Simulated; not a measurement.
# Which band structure is which?

Al₂Se₃, Ga₂Se₃ and In₂Se₃ in single layers of one structure, each calculated with the PBE functional. They differ in one element alone, Al, Ga and In, which stand in one column of the periodic table. Each panel has its zero at its own valence-band top.

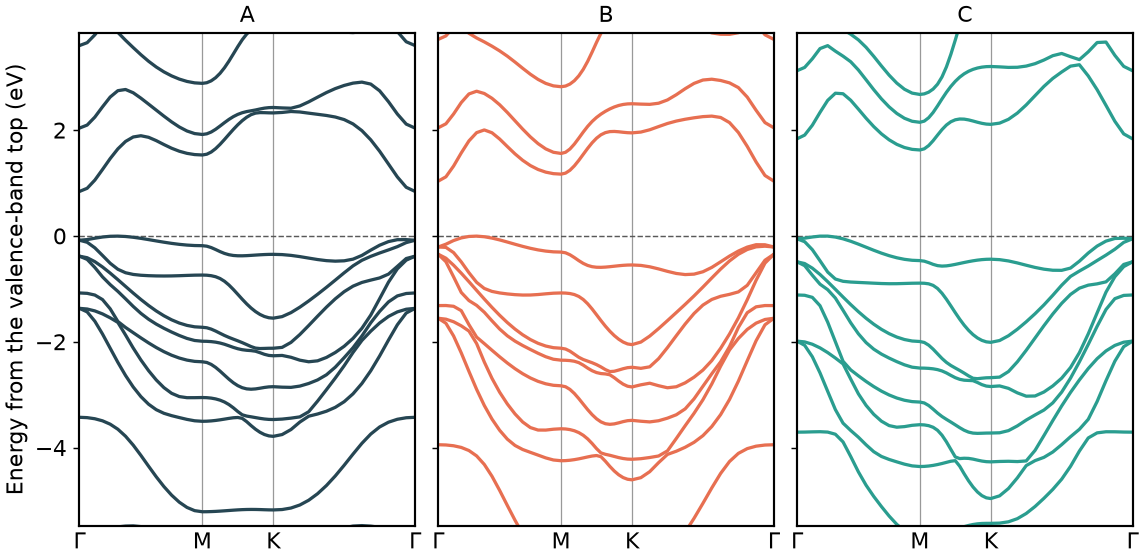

**Which panel shows which compound? The gap falls down the column in these runs.**

A is In₂Se₃, B is Ga₂Se₃ and C is Al₂Se₃.

```
compound  a (Å)  gap on the path (eV)      kind                                     valence top  conduction bottom
  Al₂Se₃   3.74                  1.63  indirect  between Γ and M (about 25 % of the way from Γ)                  M
  Ga₂Se₃   3.79                  1.04  indirect  between Γ and M (about 31 % of the way from Γ)                  Γ
  In₂Se₃   4.04                  0.84  indirect  between Γ and M (about 31 % of the way from Γ)                  Γ
```

All three gaps are indirect on this path. Spin–orbit coupling is left out, which matters most for the heaviest of them.

Wall times of the underlying runs (SCF, bands and DOS, PBE-D3(BJ), 5 atoms, k-mesh 12×12×1, cutoff 420 eV), on shared hosts:

| formula | hardware | wall time |
| --- | --- | --- |
| Al2Se3 | 2 threads of Arm Neoverse V1 | 26 s |
| Ga2Se3 | 4 threads of Arm Neoverse N1 | 54 s |
| In2Se3 | 2 threads of Arm Neoverse V1 | 45 s |
